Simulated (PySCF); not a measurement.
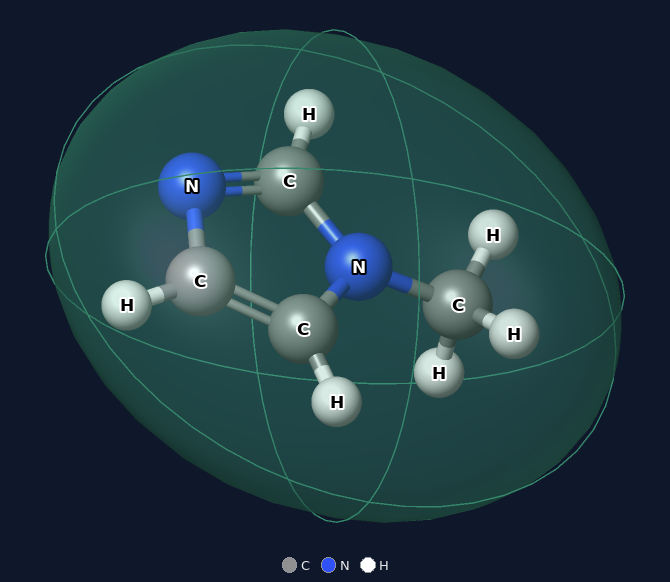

The ellipsoid shows the static dipole polarisability: its half-axes are proportional to the principal values. Geometry: a frame of a GFN2-xTB molecular-dynamics simulation, not a minimum. Method: PBE0/def2-SVPD (PySCF 2.14.0).

### Give the principal values, the mean and the anisotropy.

Principal values 40.5, 62.2, 70.9 bohr³; mean 57.9 bohr³ (8.57 Å³); anisotropy 27.2 bohr³, so the longest axis is 1.75 times the shortest.

The TDDFT PBE0/def2-SVPD run behind this (12 atoms in its input) took 16 s of wall time on one thread of Intel Xeon Platinum 8259CL, with a peak memory of 0.72 GiB. The host was shared, so the time is rough.
